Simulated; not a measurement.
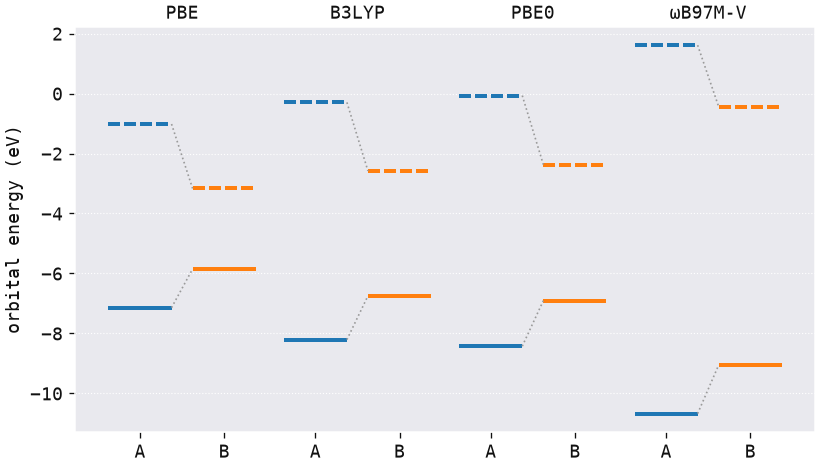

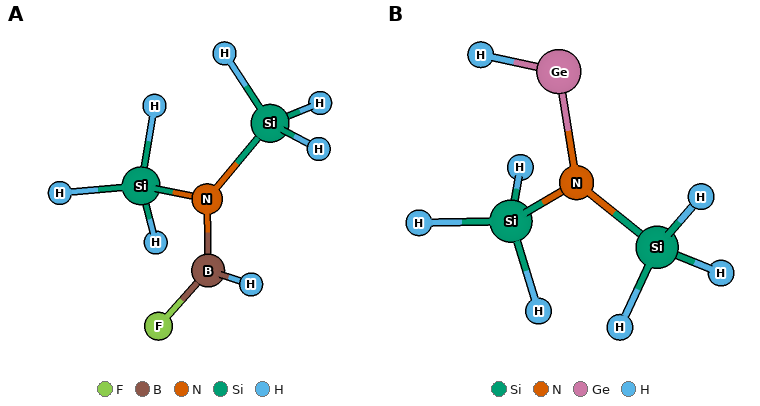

One change: A, BSi₂NH₇F (SMILES FBN([SiH3])[SiH3]), becomes B, GeSi₂NH₇ (SMILES [SiH3][N]([SiH3])[GeH]). BHF (bound through B) on N is replaced by GeH. HOMO (solid) and LUMO (dashed) computed in def2-TZVPP at PBE0-D4/def2-TZVP geometries, both minima by their frequencies, gas phase. Empty levels above zero depend strongly on the basis.

Question: What does the change do to HOMO and LUMO?

Answer: PBE: the HOMO rises by 1.29 eV, the LUMO falls by 2.15 eV, and the separation goes from 6.12 to 2.69 eV. B3LYP: the HOMO rises by 1.46 eV, the LUMO falls by 2.29 eV, and the separation goes from 7.91 to 4.17 eV. PBE0: the HOMO rises by 1.52 eV, the LUMO falls by 2.30 eV, and the separation goes from 8.36 to 4.54 eV. ωB97M-V: the HOMO rises by 1.62 eV, the LUMO falls by 2.05 eV, and the separation goes from 12.29 to 8.61 eV.

Question: Do the functionals agree on the effect?

Answer: They agree on the direction for both levels; the HOMO shift lies between 1.29 and 1.62 eV and the LUMO shift between −2.30 and −2.05 eV, while the separations themselves differ by up to 6.2 eV between functionals.

Caveats: one conformer of each flexible molecule.
